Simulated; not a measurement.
# How the atoms sit in MgI₂

MgI₂ (space group Fm3̄m, No. 225), with a = 7.415 Å. Cell and atoms were relaxed with PBEsol.

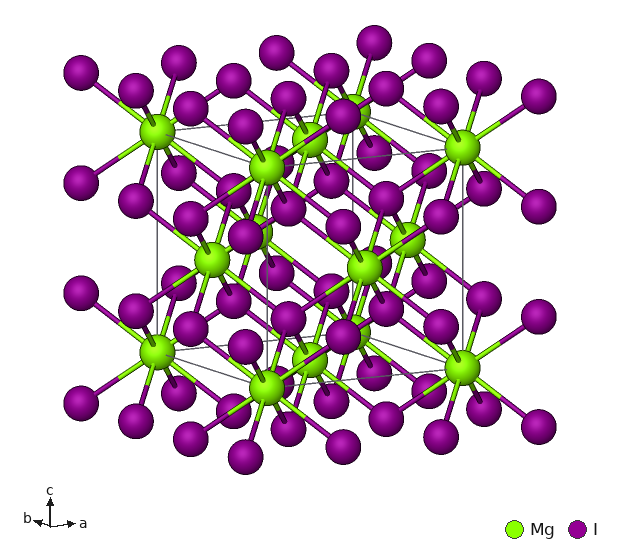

Thin lines mark the conventional cell. Atoms beyond the cell are drawn where they complete the neighbours of those inside.

**How many I atoms surround each Mg, and how are they arranged?** Eight I, at the corners of a regular cube, 3.21 Å away.

**And seen from I: to which atoms is it bound?** To four Mg.

**Which formula do these two numbers give?** Each Mg has 8 bonds to I and each I has 4 to Mg, so there are 8/4 = 2 I for each Mg: MgI₂.

This arrangement was built for the calculation; it isn't taken from a measured crystal.

Run time: 4.9 s on 4 threads of Intel Xeon Platinum 8488C (Sapphire Rapids), shared host (cell relaxation, PBEsol, MgI2, 3 atoms, k-mesh 12×12×12, cutoff 420 eV).
